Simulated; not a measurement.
# Layer-resolved density of states of Hf₂CO₂ MXene monolayer

The density of states of Hf₂CO₂ MXene monolayer, projected onto the atoms of each layer (PBE-D3(BJ), 36 × 36 k-points in the plane). Symbols along the top name the layers, the dashed line is the valence edge. The brightest or darkest 1 % of values share one colour.

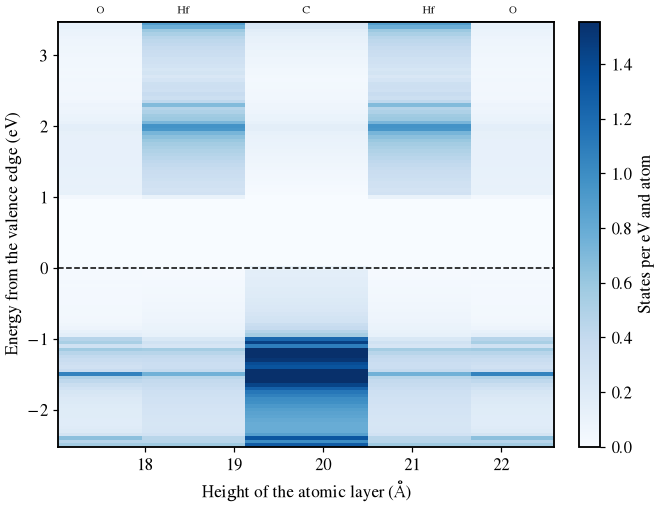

On this mesh of k-points the gap is 0.97 eV, and no layer has states in it. In the top 1 eV of the valence band the C layer at 19.8 Å has the most states per atom (0.24 per eV), in the lowest 1 eV of the conduction band the Hf layers at 18.4 and 21.2 Å (0.43). Spin–orbit coupling is left out. Whether such a sheet can be made isn't tested here.

Values given without a source come from calculations.

Measured cost: 100 s on 4 threads of Arm Neoverse V1, shared host (SCF, bands and DOS, PBE-D3(BJ), Hf2CO2, 5 atoms, k-mesh 36×36×1, cutoff 420 eV).
